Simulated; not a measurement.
# PdPtS3: from a guess to a relaxed structure, part 2 of 3

Aim: relax a trial structure of PdPtS3 and see where it ends.

DFT PBE, scalar-relativistic, plane waves, PAW.

**4. Rough relaxation on the coarse mesh**

input.yaml reads:

```yaml
crystal:
  lattice:
    - [4.1547354, 0.0, 0.0]
    - [-2.0773677, 3.5981064, 0.0]
    - [0.0, 0.0, 6.63293378]
  atoms:
    - { symbol: Pd, position: [0.0, 0.0, 0.85400084] }
    - { symbol: Pt, position: [0.0, 0.0, 0.20562901] }
    - { symbol: S, position: [0.33333333, 0.66666667, 0.9522886] }
    - { symbol: S, position: [0.66666667, 0.33333333, 0.9522886] }
    - { symbol: S, position: [0.0, 0.0, 0.57254675] }
basis:
  ecutwfc: 420
kpoints:
  mp_grid: { grid: [6, 6, 4] }
hamiltonian:
  xc: pbe
scf:
  occupations: { method: gaussian, width: 0.1 }
  lower_state_search: "off"
output:
  forces: true
  stress: true
  eigenvalues: true
relax:
  adjacent_minimum: "off"
  f_tol: 0.04
  max_steps: 70
  cell: { stress_tol: 0.4 }
```

Run with:

```console
$ dft run input.yaml --threads 1 --pin off --max-ram 2560MiB --backend cpu --events-out ev --progress --plain --runs-dir out
```

Output:

```text
Warning: RAYON_NUM_THREADS=1 ignored (pool sized by the plan → 1); use --threads N
Engine: dft, aarch64-unknown-linux-gnu
Pseudopotentials: kind: paw
Pseudopotential: Pd, paw, valence charge 18, recommended cutoff 420 eV (normal), Pd.paw
Pseudopotential: Pt, paw, valence charge 18, recommended cutoff 420 eV (normal), Pt.paw
Pseudopotential: S, paw, valence charge 6, recommended cutoff 420 eV (normal), S.paw
Functional definition: PBE
  parameter kappa = 0.804
  parameter beta = 0.06672455060314922
  exchange = pbe_x(kappa = kappa, mu = beta*pi^2/3)
  correlation = pbe_c(beta = beta)
Crystal: 5 atoms, lattice volume = 99.157 Å³
Basis set: ecut = 420 eV, 1913 PW (Γ), exchange–correlation on 60×60×90 points (8 copies of the dense FFT grid, shifted against one another)
Bands: 33, of which v1, the nominal top of the filled ones, is band 27 counted from 1 (26 counted from 0)
Symmetry: 12 space group operations
Space group: P6mm (ITA 183), of the structure as read, at distance tolerance 4.6e-5 Å
k-points: 21 of 144 (time reversal used)
Non-local potential: Pd, projectors of the file, l = 0: 2, l = 1: 2, l = 2: 2, l = 3: 1
Non-local potential: Pt, projectors of the file, l = 0: 3, l = 1: 2, l = 2: 2, l = 3: 1
Non-local potential: S, projectors of the file, l = 0: 2, l = 1: 2, l = 2: 2
PAW form: soft (Blöchl's): semilocal exchange-correlation on the pseudo side does not see the compensation charge
PAW one-centre angular grid: Pd, 590 points (default); XC on 64 Gauss nodes
PAW one-centre angular grid: Pt, 590 points (default); XC on 64 Gauss nodes
PAW one-centre angular grid: S, 110 points (default); XC on 64 Gauss nodes
Initial density: superposition of atomic densities (neutral atoms: chi_scale 0, normalization atom), corrected by the library's trained network
Initial wavefunctions: pseudopotential atomic-orbital guess
Functional: x = pbe(κ = 0.804, μ = 0.2195149727645171), c = pbe(β = 0.06672455060314922)
SCF iter   1: F=—  HF=-22194.952414 eV  |F-HF|=—  |Δ(HF+E_count)|=         —  Δρ=8.51e-3  dr2=1.38e-1  ethr=1.77e-3  ⟨swp⟩=6.8  Hψ=3159  notcnv=0
preconditioner: auto → LDOS  [metal: Δε(μ)=0.058 eV  Ē_g=8.263 eV  σ=0.100 eV  W_gap=0.32  n_scr=22 (ndim 8)  ℏωp=23.0 eV  f_vac=0.126  D(μ)=5.92/eV (n_scr^D=54)  β→1.0]
SCF iter   2: F=—  HF=-22194.945395 eV  |F-HF|=—  |Δ(HF+E_count)|=   7.02e-3  Δρ=3.19e-3  dr2=2.18e-2  ethr=2.56e-4  ⟨swp⟩=2.4  Hψ=1273  notcnv=0  defer=7
SCF iter   3: F=—  HF=-22194.944073 eV  |F-HF|=—  |Δ(HF+E_count)|=   1.32e-3  Δρ=2.61e-3  dr2=8.87e-3  ethr=4.04e-5  ⟨swp⟩=2.0  Hψ=1188  notcnv=0  defer=7
SCF iter   4: F=—  HF=-22194.941633 eV  |F-HF|=—  |Δ(HF+E_count)|=   2.44e-3  Δρ=5.55e-4  dr2=6.06e-4  ethr=1.64e-5  ⟨swp⟩=2.0  Hψ=1152  notcnv=0  defer=7
SCF iter   5: F=—  HF=-22194.941585 eV  |F-HF|=—  |Δ(HF+E_count)|=   4.81e-5  Δρ=2.17e-4  dr2=1.08e-4  ethr=1.12e-6  ⟨swp⟩=2.4  Hψ=1011  notcnv=0  defer=7
SCF iter   6: F=—  HF=-22194.941568 eV  |F-HF|=—  |Δ(HF+E_count)|=   1.76e-5  Δρ=9.18e-5  dr2=1.34e-5  ethr=2.00e-7  ⟨swp⟩=2.1  Hψ=1035  notcnv=0  defer=7
SCF iter   7: F=—  HF=-22194.941540 eV  |F-HF|=—  |Δ(HF+E_count)|=   2.83e-5  Δρ=4.18e-5  dr2=2.70e-6  ethr=2.48e-8  ⟨swp⟩=2.1  Hψ=1021  notcnv=0  defer=7
SCF iter   8: F=—  HF=-22194.941539 eV  |F-HF|=—  |Δ(HF+E_count)|=   2.35e-7  Δρ=1.74e-5  dr2=6.85e-7  ethr=5.00e-9  ⟨swp⟩=2.6  Hψ=1075  notcnv=0  defer=7
SCF iter   9: F=-22194.941539 eV  HF=-22194.941539 eV  |F-HF|=6.10e-8  |Δ(HF+E_count)|=   5.80e-8  Δρ=6.69e-6  dr2=6.93e-8  ethr=1.85e-10  ⟨swp⟩=6.9  Hψ=2891  notcnv=0
SCF 1 converged in 9 iterations: F = -22194.941539 eV  dr2 = 6.93e-8
relax step   1: F+E_penalty+E_count = -22194.94153920 eV  Δ(F+E_penalty+E_count) = +0.000e0 eV  max|allowed force component| = 1.323e1 eV/Å  Δτ_max = 0.0000 Å  P = +25.503 GPa  Ω = 99.157 Å³  (9 SCF iters, dr2 threshold 1.00e-7 eV, accepted)
Crystal: 5 atoms, lattice volume = 104.840 Å³
Basis set: ecut = 420 eV, 2033 PW (Γ), exchange–correlation on 60×60×90 points (8 copies of the dense FFT grid, shifted against one another)
Initial density: handed on by an earlier stage of this run
Initial wavefunctions: those handed on with the density
iter 1 solved again at ethr=1.36e-3 eV; its pass at ethr=3.10e-3 eV (dr2=7.35e-1 eV) is discarded
SCF iter   1: F=—  HF=-22197.658390 eV  |F-HF|=—  |Δ(HF+E_count)|=         —  Δρ=2.25e-2  dr2=7.42e-1  ethr=1.36e-3  ⟨swp⟩=1.0  Hψ=3521  notcnv=0
preconditioner: auto → LDOS  [metal: Δε(μ)=0.021 eV  Ē_g=7.914 eV  σ=0.100 eV  W_gap=0.12  n_scr=22 (ndim 8)  ℏωp=22.4 eV  f_vac=0.130  D(μ)=6.58/eV (n_scr^D=66)  β→1.0]
SCF iter   2: F=—  HF=-22197.601487 eV  |F-HF|=—  |Δ(HF+E_count)|=   5.69e-2  Δρ=1.00e-2  dr2=2.18e-1  ethr=1.36e-3  ⟨swp⟩=2.0  Hψ=1129  notcnv=0
SCF iter   3: F=—  HF=-22197.566084 eV  |F-HF|=—  |Δ(HF+E_count)|=   3.54e-2  Δρ=5.99e-3  dr2=5.87e-2  ethr=4.03e-4  ⟨swp⟩=2.0  Hψ=1314  notcnv=0  defer=3
SCF iter   4: F=—  HF=-22197.557231 eV  |F-HF|=—  |Δ(HF+E_count)|=   8.85e-3  Δρ=2.73e-3  dr2=1.31e-2  ethr=1.09e-4  ⟨swp⟩=2.3  Hψ=1038  notcnv=0  defer=3
SCF iter   5: F=—  HF=-22197.555489 eV  |F-HF|=—  |Δ(HF+E_count)|=   1.74e-3  Δρ=6.78e-4  dr2=7.98e-4  ethr=2.43e-5  ⟨swp⟩=1.0  Hψ=729  notcnv=0  defer=3
SCF iter   6: F=—  HF=-22197.555414 eV  |F-HF|=—  |Δ(HF+E_count)|=   7.44e-5  Δρ=9.65e-5  dr2=1.83e-5  ethr=1.48e-6  ⟨swp⟩=2.6  Hψ=995  notcnv=0  defer=3
SCF iter   7: F=—  HF=-22197.555340 eV  |F-HF|=—  |Δ(HF+E_count)|=   7.43e-5  Δρ=2.50e-5  dr2=1.29e-6  ethr=3.40e-8  ⟨swp⟩=2.4  Hψ=1049  notcnv=0  defer=3
SCF iter   8: F=-22197.555340 eV  HF=-22197.555340 eV  |F-HF|=2.75e-7  |Δ(HF+E_count)|=   5.88e-8  Δρ=9.82e-6  dr2=3.21e-7  ethr=9.26e-10  ⟨swp⟩=6.9  Hψ=2846  notcnv=0
SCF 2 converged in 8 iterations: F = -22197.555340 eV  dr2 = 3.21e-7
relax step   2: F+E_penalty+E_count = -22197.55533991 eV  Δ(F+E_penalty+E_count) = -2.614e0 eV  max|allowed force component| = 3.607e0 eV/Å  Δτ_max = 0.1948 Å  P = +9.566 GPa  Ω = 104.840 Å³  energy of the carried Pulay correction = -1.262e-3 eV  (8 SCF iters, dr2 threshold 5.00e-7 eV, accepted)
Crystal: 5 atoms, lattice volume = 107.255 Å³
Basis set: ecut = 420 eV, 2069 PW (Γ), exchange–correlation on 60×60×90 points (8 copies of the dense FFT grid, shifted against one another)
iter 1 solved again at ethr=2.94e-3 eV; its pass at ethr=3.10e-3 eV (dr2=1.59e0 eV) is discarded
SCF iter   1: F=—  HF=-22198.323142 eV  |F-HF|=—  |Δ(HF+E_count)|=         —  Δρ=2.68e-2  dr2=1.58e0  ethr=2.94e-3  ⟨swp⟩=1.0  Hψ=3671  notcnv=0
preconditioner: auto → LDOS  [metal: Δε(μ)=0.004 eV  Ē_g=7.851 eV  σ=0.100 eV  W_gap=0.02  n_scr=22 (ndim 8)  ℏωp=22.1 eV  f_vac=0.140  D(μ)=6.16/eV (n_scr^D=54)  β→1.0]
SCF iter   2: F=—  HF=-22198.198612 eV  |F-HF|=—  |Δ(HF+E_count)|=   1.25e-1  Δρ=9.82e-3  dr2=1.81e-1  ethr=2.92e-3  ⟨swp⟩=3.0  Hψ=1140  notcnv=0
SCF iter   3: F=—  HF=-22198.179901 eV  |F-HF|=—  |Δ(HF+E_count)|=   1.87e-2  Δρ=6.96e-3  dr2=7.54e-2  ethr=3.35e-4  ⟨swp⟩=2.0  Hψ=1301  notcnv=0  defer=9
SCF iter   4: F=—  HF=-22198.159878 eV  |F-HF|=—  |Δ(HF+E_count)|=   2.00e-2  Δρ=1.03e-3  dr2=2.97e-3  ethr=1.40e-4  ⟨swp⟩=2.0  Hψ=1125  notcnv=0  defer=9
SCF iter   5: F=—  HF=-22198.159595 eV  |F-HF|=—  |Δ(HF+E_count)|=   2.83e-4  Δρ=3.57e-4  dr2=2.70e-4  ethr=5.50e-6  ⟨swp⟩=2.0  Hψ=1015  notcnv=0  defer=9
SCF iter   6: F=—  HF=-22198.159513 eV  |F-HF|=—  |Δ(HF+E_count)|=   8.21e-5  Δρ=1.63e-4  dr2=6.53e-5  ethr=5.00e-7  ⟨swp⟩=2.7  Hψ=1071  notcnv=0  defer=9
SCF iter   7: F=—  HF=-22198.159507 eV  |F-HF|=—  |Δ(HF+E_count)|=   5.51e-6  Δρ=7.72e-5  dr2=1.32e-5  ethr=1.21e-7  ⟨swp⟩=1.7  Hψ=910  notcnv=0  defer=9
SCF iter   8: F=—  HF=-22198.159505 eV  |F-HF|=—  |Δ(HF+E_count)|=   1.87e-6  Δρ=2.71e-5  dr2=1.22e-6  ethr=2.44e-8  ⟨swp⟩=2.3  Hψ=983  notcnv=0  defer=9
SCF iter   9: F=-22198.159505 eV  HF=-22198.159505 eV  |F-HF|=1.08e-7  |Δ(HF+E_count)|=   1.78e-7  Δρ=9.65e-6  dr2=1.61e-7  ethr=9.26e-10  ⟨swp⟩=6.7  Hψ=2694  notcnv=0
SCF 3 converged in 9 iterations: F = -22198.159505 eV  dr2 = 1.61e-7
relax step   3: F+E_penalty+E_count = -22198.15950515 eV  Δ(F+E_penalty+E_count) = -6.042e-1 eV  max|allowed force component| = 1.284e0 eV/Å  Δτ_max = 0.1684 Å  P = +6.799 GPa  Ω = 107.255 Å³  energy of the carried Pulay correction = -1.777e-3 eV  (9 SCF iters, dr2 threshold 5.00e-7 eV, accepted)
[... 14 lines left out ...]
relax step   4: F+E_penalty+E_count = -22198.45031749 eV  Δ(F+E_penalty+E_count) = -2.908e-1 eV  max|allowed force component| = 6.302e-1 eV/Å  Δτ_max = 0.1853 Å  P = -2.379 GPa  Ω = 118.377 Å³  energy of the carried Pulay correction = -4.003e-3 eV  (10 SCF iters, dr2 threshold 5.00e-7 eV, accepted)
[... 14 lines left out ...]
relax step   5: F+E_penalty+E_count = -22198.52157792 eV  Δ(F+E_penalty+E_count) = -7.126e-2 eV  max|allowed force component| = 3.750e-1 eV/Å  Δτ_max = 0.0609 Å  P = -0.544 GPa  Ω = 115.491 Å³  energy of the carried Pulay correction = -3.447e-3 eV  (9 SCF iters, dr2 threshold 5.00e-7 eV, accepted)
[... 13 lines left out ...]
relax step   6: F+E_penalty+E_count = -22198.52857102 eV  Δ(F+E_penalty+E_count) = -6.993e-3 eV  max|allowed force component| = 8.340e-2 eV/Å  Δτ_max = 0.0328 Å  P = +0.255 GPa  Ω = 114.465 Å³  energy of the carried Pulay correction = -3.246e-3 eV  (8 SCF iters, dr2 threshold 5.00e-7 eV, accepted)
[... 10 lines left out ...]
relax step   7: F+E_penalty+E_count = -22198.52903713 eV  Δ(F+E_penalty+E_count) = -4.661e-4 eV  max|allowed force component| = 4.194e-2 eV/Å  Δτ_max = 0.0051 Å  P = +0.052 GPa  Ω = 114.750 Å³  energy of the carried Pulay correction = -3.302e-3 eV  (6 SCF iters, dr2 threshold 4.35e-7 eV, accepted)
[... 10 lines left out ...]
relax step   8: F+E_penalty+E_count = -22198.52909211 eV  Δ(F+E_penalty+E_count) = -5.498e-5 eV  max|allowed force component| = 6.474e-3 eV/Å  Δτ_max = 0.0019 Å  P = -0.017 GPa  Ω = 114.832 Å³  energy of the carried Pulay correction = -3.318e-3 eV  (6 SCF iters, dr2 threshold 1.10e-7 eV, accepted)
Basis set: ecut = 420 eV, 2297 PW (Γ), exchange–correlation on 60×60×96 points (8 copies of the dense FFT grid, shifted against one another)
Initial wavefunctions: pseudopotential atomic-orbital guess (no wavefunctions were taken with the density)
iter 1 solved again at ethr=5.30e-7 eV; its pass at ethr=3.10e-3 eV (dr2=2.86e-4 eV) is discarded
SCF iter   1: F=—  HF=-22198.530379 eV  |F-HF|=—  |Δ(HF+E_count)|=         —  Δρ=3.08e-4  dr2=6.95e-6  ethr=5.30e-7  ⟨swp⟩=3.0  Hψ=4815  notcnv=0
preconditioner: auto → LDOS  [metal: Δε(μ)=0.030 eV  Ē_g=7.455 eV  σ=0.100 eV  W_gap=0.17  n_scr=22 (ndim 8)  ℏωp=21.4 eV  f_vac=0.159  D(μ)=7.90/eV (n_scr^D=96)  β→1.0]
SCF iter   2: F=—  HF=-22198.532356 eV  |F-HF|=—  |Δ(HF+E_count)|=   1.98e-3  Δρ=3.66e-5  dr2=1.15e-6  ethr=1.29e-8  ⟨swp⟩=2.0  Hψ=1270  notcnv=0
SCF iter   3: F=—  HF=-22198.532353 eV  |F-HF|=—  |Δ(HF+E_count)|=   3.78e-6  Δρ=1.11e-5  dr2=8.56e-8  ethr=2.12e-9  ⟨swp⟩=2.1  Hψ=1177  notcnv=0
SCF iter   4: F=—  HF=-22198.532353 eV  |F-HF|=—  |Δ(HF+E_count)|=   2.06e-7  Δρ=2.95e-6  dr2=2.18e-8  ethr=1.59e-10  ⟨swp⟩=2.2  Hψ=1115  notcnv=0
SCF iter   5: F=—  HF=-22198.532353 eV  |F-HF|=—  |Δ(HF+E_count)|=   1.19e-8  Δρ=2.21e-6  dr2=7.53e-9  ethr=4.03e-11  ⟨swp⟩=2.0  Hψ=1040  notcnv=0
SCF iter   6: F=-22198.532353 eV  HF=-22198.532353 eV  |F-HF|=1.15e-9  |Δ(HF+E_count)|=   1.37e-8  Δρ=6.82e-7  dr2=1.41e-9  ethr=5.93e-12  ⟨swp⟩=4.4  Hψ=2410  notcnv=0
SCF 9 converged in 6 iterations: F = -22198.532353 eV  dr2 = 1.41e-9
relax step   9: F+E_penalty+E_count = -22198.53235291 eV  Δ(F+E_penalty+E_count) = -3.261e-3 eV  max|allowed force component| = 6.719e-3 eV/Å  Δτ_max = 0.0000 Å  P = +0.007 GPa  Ω = 114.832 Å³  stress off target by 2.16e-2 GPa  SCF on the basis re-selected at this cell (its energy is not comparable with the rows above)  (6 SCF iters)
basis re-selected at this cell: Δ(F+E_penalty+E_count) = -3.261e-3 eV, ΔP = +0.023 GPa vs the last step (what re-selecting the basis moved, of the pressure what is left beyond the Pulay correction that the steps carried, after the strain that the cell walked since its last selection, with what the two solves' SCF thresholds leave and, on support functions, any second-order correction that the steps lacked; it is no measure of the basis error at this ecutwfc). The dense FFT grid was sized anew with the basis: this SCF ran on 30×30×48 points, the steps before it on 30×30×45, so part of this shift can come from that change (see relax.cell in the input reference). This SCF's stress stands 2.16e-2 GPa from its target on what of the cell is left free (relax.cell.stress_tol is 4.00e-1 GPa) and its largest allowed force component is 6.72e-3 eV/Å (relax.f_tol is 4.00e-2 eV/Å): within both
SCF converged after 6 iterations
Free energy (F): -22198.532353 eV
Harris-Foulkes:  -22198.532353 eV  (|F-HF|=1.15e-9)
Internal energy: -22198.492860 eV  (E = F + TS)
E sigma→0 (E₀):  -22198.512606 eV
Entropy (-TS):   -0.039493 eV (-7.899 meV/atom)
Fermi energy:    7.622127 eV
--- Per-component energies (eV) ---
  E_band       = -747.394229
  E_kinetic    = 1464.620816
  E_local      = -7118.149896  (includes V_loc(G=0)·N_el)
  E_nonlocal   = 507.095575
  E_hartree    = 2901.347680
  E_xc         = -716.026851
  E_vxc        = -768.999446  (∫ρ·V_xc dr)
  E_paw        = -15006.162346  (= ΣΔE_a)
  E_vpaw       = -634.654554  (= ΣTr[D̂ρ^β])
  E_aug_tail   = 0.000407  (compensation charges beyond the density's cutoff)
  E_ewald      = -4231.218246
  E_smearing   = -0.039493  (= −TS)
  E_closure    = -0.000000  (closes the sum)
  Σ components = -22198.532353   (vs F -22198.532353, Δ=0.00e0)
--- Forces (eV/Å), atoms counted from 1 ---
  atom   1  Pd     0.00000000     0.00000000    -0.00522837
  atom   2  Pt    -0.00000000    -0.00000000     0.00138145
  atom   3  S     -0.00000000    -0.00000000    -0.00143670
  atom   4  S      0.00000000     0.00000000    -0.00143670
  atom   5  S      0.00000000    -0.00000000     0.00671898
  max |Σ_I F_I| component: 1.34e-6 eV/Å
--- Stress (GPa, compression-positive) ---
        0.020959       0.000000       0.000000
       -0.000000       0.020959      -0.000000
       -0.000000      -0.000000      -0.021567
  P = ⅓ Tr σ = 0.0068 GPa (0.068 kbar)
--- Band table (eV; the first three rows and the last of 21) ---
  k-point 0: bands = ["-90.8012", "-76.5335", "-45.3375", "-44.8977", "-44.8977", "-42.6620", "-42.1052", "-42.1052", "-7.9610", "-5.2584", "-2.5902", "1.4464", "1.4464", "1.8905", "2.1596", "2.8183", "2.8183", "3.9266", "5.3396", "5.3396", "5.5077", "5.5077", "5.8216", "5.8216", "6.6533", "6.6533", "7.1867", "8.5594", "8.9505", "8.9523", "8.9523", "12.7295", "15.2486"]
  k-point 1: bands = ["-90.8012", "-76.5335", "-45.3374", "-44.8977", "-44.8977", "-42.6620", "-42.1052", "-42.1052", "-7.9551", "-5.2355", "-2.5901", "1.4473", "1.4473", "1.4636", "1.9919", "2.9099", "2.9099", "4.7928", "4.7928", "4.9060", "5.3315", "5.3315", "6.6610", "6.6610", "6.7012", "6.7012", "7.1846", "8.0429", "8.6507", "8.6507", "9.3297", "12.6881", "14.7161"]
  k-point 2: bands = ["-90.8012", "-76.5335", "-45.3374", "-44.8977", "-44.8977", "-42.6621", "-42.1052", "-42.1052", "-7.9493", "-5.2119", "-2.5901", "1.0951", "1.4481", "1.4481", "1.9672", "3.0267", "3.0267", "4.4111", "4.4111", "5.3234", "5.3234", "5.9943", "6.6686", "6.6686", "7.1826", "7.2963", "7.4629", "7.4629", "8.1107", "8.1107", "9.6977", "12.6008", "14.0901"]
  k-point 20: bands = ["-90.8012", "-76.5335", "-45.3373", "-44.8984", "-44.8984", "-42.6620", "-42.1057", "-42.1057", "-6.0054", "-6.0054", "-5.0920", "-0.2947", "1.5602", "3.2309", "3.2309", "4.0157", "4.0157", "4.0773", "4.0773", "5.2786", "5.2786", "5.7043", "6.3349", "6.3349", "6.7272", "7.1853", "7.1853", "7.8398", "7.8398", "9.6385", "10.1527", "11.0231", "13.4927"]
--- Relaxed structure (8 steps of the walk, 8 accepted, 1 SCFs on fresh bases) ---
  F+E_penalty+E_count = -22198.53235291 eV   max|allowed force component| = 6.719e-3 eV/Å   (the final SCF, on the basis selected at the relaxed cell)
  cell:  # Å, volume = 114.8318 Å³
    - [4.35841810303228, -3.768887136071645e-18, -7.794907727610717e-18]
    - [-2.17920905151614, 3.774500797539938, 3.897453863805361e-18]
    - [-1.2444380163346519e-17, -7.906178161961631e-34, 6.9802933781570475]
  atoms:
    - { symbol: Pd, position: [1.268713925809594e-18, -6.3763793163485924e-34, 0.8110528902695379] }
    - { symbol: Pt, position: [5.657252356251567e-19, -4.277845271651896e-34, 0.18647832639307196] }
    - { symbol: S, position: [0.3333333333333333, 0.6666666666666666, 1.0209139084631327] }
    - { symbol: S, position: [0.6666666666666666, 0.3333333333333333, 1.0209139084631327] }
    - { symbol: S, position: [2.220044698985771e-18, -1.565983115140671e-33, 0.4973947664111249] }
```

Wall time 56 s (1 thread of Arm Neoverse V2, shared host); peak memory 0.39 GiB.

Step by step:

```csv
step,E - E(step 1) (eV/cell),largest force component (eV/Å),pressure (GPa),volume (Å³)
1,0.0000,13.2318,25.50,99.16
2,-2.6138,3.6069,9.57,104.84
3,-3.2180,1.2837,6.80,107.26
4,-3.5088,0.6302,-2.38,118.38
5,-3.5800,0.3750,-0.54,115.49
6,-3.5870,0.0834,0.25,114.47
7,-3.5875,0.0419,0.05,114.75
8,-3.5876,0.0065,-0.02,114.83
9,-3.5908,0.0067,0.01,114.83
```

Step 1 is the start. Step 9 repeats the geometry before it on a plane-wave basis chosen anew for that cell, so its energy need not be comparable with the rows above.

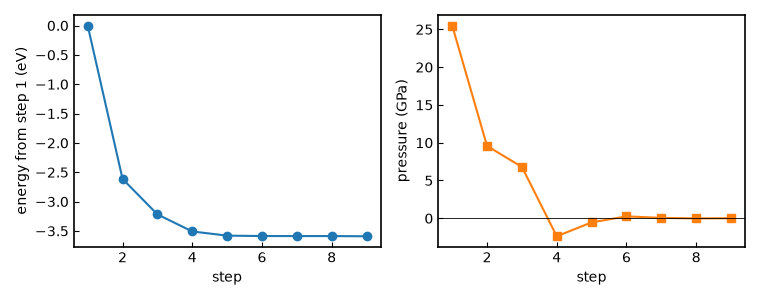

Energy and pressure along the relaxation.

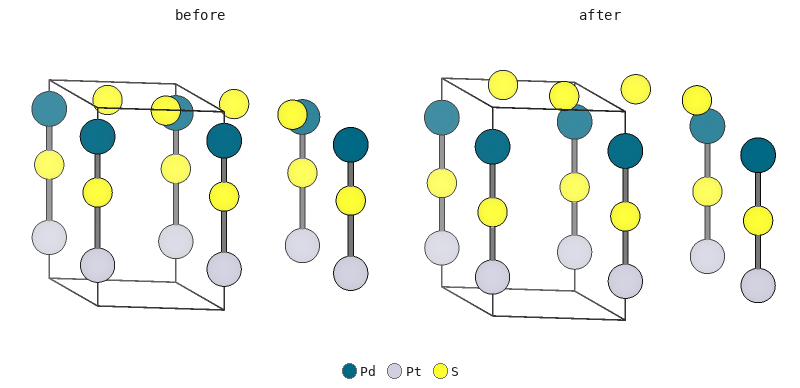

The structure before (left) and after (right) the relaxation, drawn at the same scale.

|  | before | after | change |
| --- | --- | --- | --- |
| a (Å) | 4.155 | 4.358 | +4.9 % |
| b (Å) | 4.155 | 4.358 | +4.9 % |
| c (Å) | 6.633 | 6.980 | +5.2 % |
| volume (Å³/atom) | 19.83 | 22.97 | +15.8 % |
| shortest distance (Å) | 1.867 | 2.170 | +16.3 % |
| space group (0.01 Å) | P6mm | P6mm | same |

The run keeps the 12 symmetry operations of the start, so it could not have lowered the symmetry.

**5. Spin check on a coarse mesh**

input.yaml reads:

```yaml
crystal:
  lattice:
    - [4.358418103, 0.0, 0.0]
    - [-2.1792090515, 3.7745007975, 0.0]
    - [0.0, 0.0, 6.9802933782]
  atoms:
    - { symbol: Pd, position: [0.0, 0.0, 0.8110528903], spin: 1.0 }
    - { symbol: Pt, position: [0.0, 0.0, 0.1864783264], spin: 1.0 }
    - { symbol: S, position: [0.3333333333, 0.6666666667, 0.0209139085] }
    - { symbol: S, position: [0.6666666667, 0.3333333333, 0.0209139085] }
    - { symbol: S, position: [0.0, 0.0, 0.4973947664] }
basis:
  ecutwfc: 420
kpoints:
  mp_grid: { grid: [6, 6, 4] }
hamiltonian:
  xc: pbe
scf:
  occupations: { method: gaussian, width: 0.1 }
  lower_state_search: "off"
output:
  forces: true
  stress: true
  eigenvalues: true
  populations: true
magnetization:
  spin_polarized: true
```

Run with:

```console
$ dft run input.yaml --threads 1 --pin off --max-ram 2560MiB --backend cpu --events-out ev --progress --plain --runs-dir out
```

Output (excerpt; [...] marks lines left out):

```text
[...]
SCF converged after 35 iterations
Magnetization: 0.0000 μB (27.0000 up, 27.0000 down)
Absolute magnetization: 0.0001 μB (∫|ρ↑−ρ↓|, with the PAW one-centre terms)
Spin contamination: 0.0000 ħ² per cell (⟨S²⟩ above its minimum at these occupations)
[...]
       -0.000000       0.020927      -0.000000
        0.000000       0.000000      -0.021587
  P = ⅓ Tr σ = 0.0068 GPa (0.068 kbar)
--- Band table (eV; the first three rows and the last of 42) ---
[...]
--- Löwdin populations: 5 sites ---
  site symbol       q [e]    m [muB]
     0     Pd     17.1496     0.0000
     1     Pt     17.5545     0.0000
     2      S      6.1737    -0.0000
     3      S      6.1737    -0.0000
     4      S      6.3955     0.0000
  spilling = 0.010240 (of n_electrons = 54.000000)
```

Run time: 48 s. Hardware: 1 thread of Arm Neoverse V2, shared host; peak memory 0.43 GiB.

By site:

| atom | Löwdin electrons |
| --- | --- |
| Pd1 | 17.15 |
| Pt2 | 17.55 |
| S3 | 6.17 |
| S4 | 6.17 |
| S5 | 6.40 |

The Löwdin counts miss 0.55 of the 54 electrons, which the atomic orbitals do not span, so they are no charges.

The same cell is solved with trial moments on Pd and Pt. The largest site moment that stays is 0.00 μB and the cell's total 0.00 μB. The workflow keeps spin only above 0.25 μB on a site, so the next run goes without spin.

(Part 2 of 3 ends here.)
